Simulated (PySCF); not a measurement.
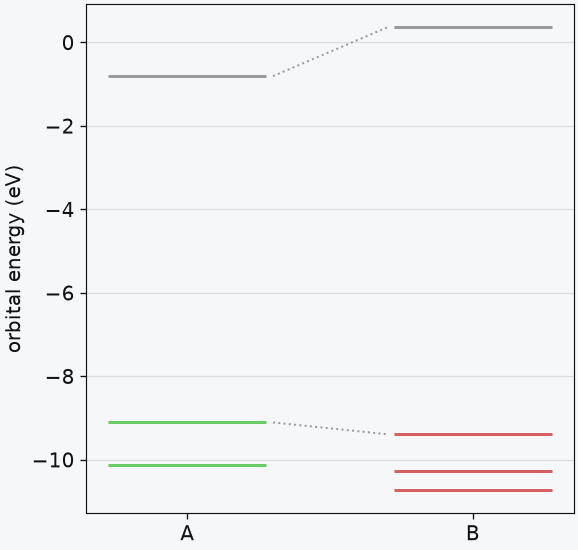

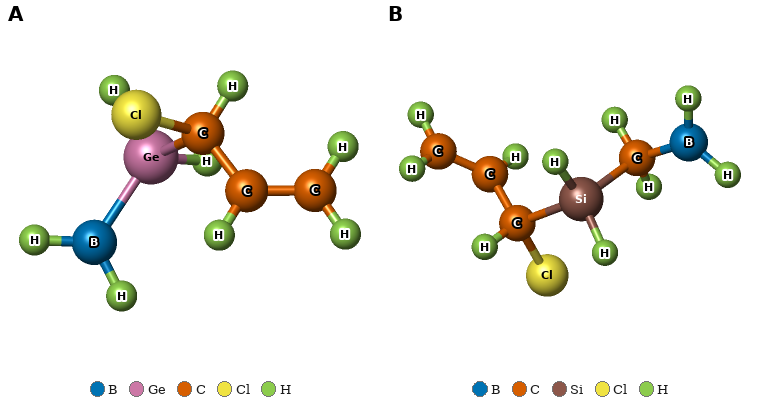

Related molecules: A is C₃H₈BClGe, SMILES [BH2][GeH2][C@@H](Cl)C=C, singlet; B is C₄H₁₀BClSi, SMILES BC[SiH2][C@H](Cl)C=C. Frontier orbital energies, ωB97X-D/def2-SVPD in PySCF 2.14.0, at a GFN2-xTB geometry (no frequency check); drawn are at most three filled levels and, in grey, the LUMO with any level within 0.03 eV of it; dotted lines join the HOMOs and the LUMOs.

> What does the change do to the frontier levels?

From A to B the HOMO falls by 0.28 eV and the LUMO rises by 1.17 eV, so the separation goes from 8.30 to 9.75 eV.

Limits of at least one run: empty levels above zero depend strongly on the basis; one conformer of a flexible molecule; the tight-binding geometry is rougher than a DFT one and adds to the error.

Time and hardware: of two timed runs behind this (TDDFT wB97X-D/def2-SVPD; inputs of 14 to 17 atoms), the shorter took 68 s of wall time and the longer 88 s, on one thread of Arm Neoverse V1. The hosts were shared with other jobs, which can slow a run.
